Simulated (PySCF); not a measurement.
InC (quartet)

```yaml
atoms:
  - { symbol: In, position_ang: [0.0000, 0.0000, -0.2087] }
  - { symbol: C, position_ang: [0.0000, 0.0000, 1.9983] }
```

Method: PySCF 2.14.0, PBE0/x2c-TZVPPall, spin-free X2C-1e, Gaussian nucleus, at a bond length of 2.207 Å.

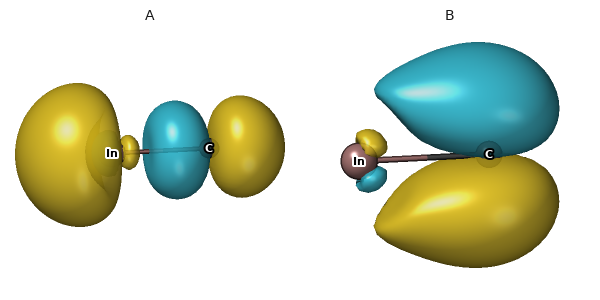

Figure 1. Two frontier α-spin orbitals, each drawn at the value that holds 80 % of its norm (yellow and cyan are the two phases), in no order; of a degenerate pair one member is drawn.

Q: Label each orbital by symmetry, say whether it is occupied, and order them by energy.

A: Orbital B: π, occupied in this spin, −6.48 eV; mainly on C (85 %).
Orbital A: σ, occupied in this spin, −6.12 eV; shared between the atoms (In 50 %, C 50 %).

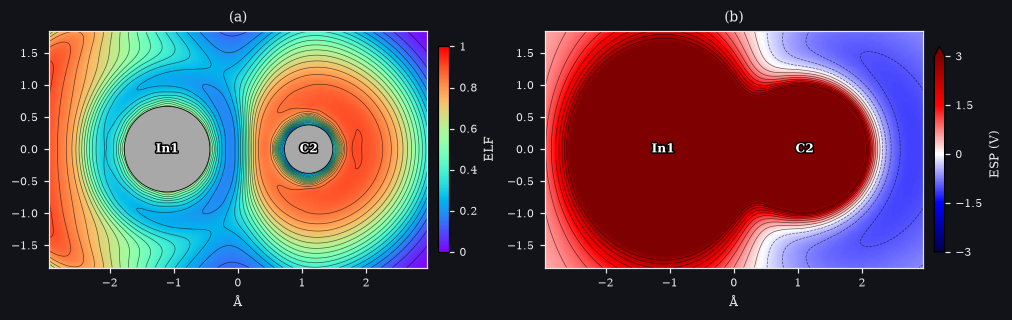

Figure 2. (a) ELF; (b) electrostatic potential on a plane that holds the molecular axis. Grey discs cover the atomic cores in the ELF map.

Q: What do the fields say about this system?

A: The plane passes through In and C nuclei. C–In (2.21 Å): the ELF peaks at about 0.85 in the valence shell of C, 0.7 Å from its nucleus, and drops to about 0.15 between the two atoms. The ELF also peaks beside C2, away from the bonds: non-bonding electrons, paired or unpaired. In this plane, outside the dense part of the molecule, the potential is most negative (−1.1 V) near C2.

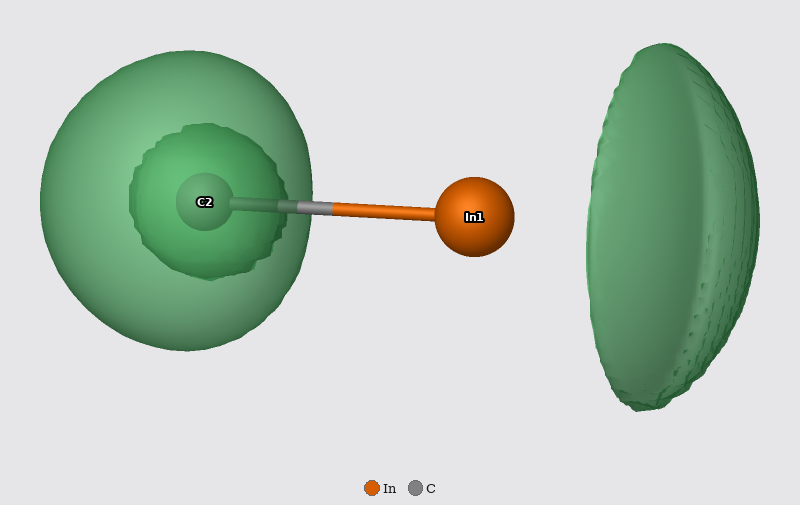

Figure 3. Isosurface of the electron localisation function at 0.8 (green), seen from one side. Core shells and regions of very low density are left out.

Q: Identify the bonds, lone pairs and shells in this picture.

A: The ELF exceeds this value in one ring or bowl of non-bonding electrons around C and one lobe on In, pointing away from the bonds (non-bonding electrons).

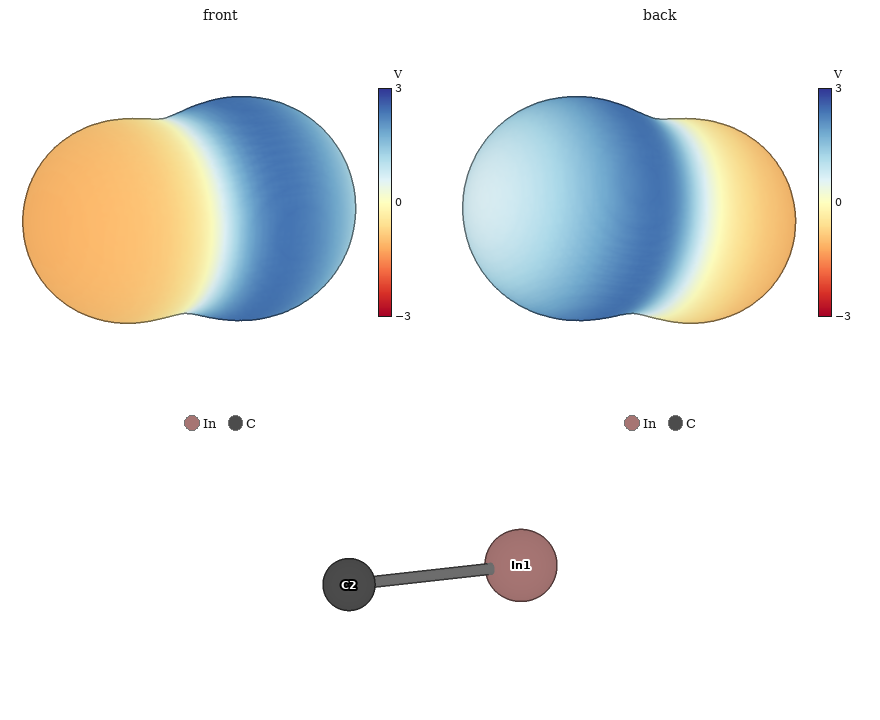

Figure 4. The molecular electrostatic potential painted on the density surface at 0.004 e/bohr³, seen from the front and from behind; the colour scale runs from red (negative) to blue (positive). The bare structure is drawn below in the same view.

Q: Where is the surface potential most negative and most positive?

A: The most negative region (about −1.1 V) lies over C2, the most positive (about +2.4 V) over In1.
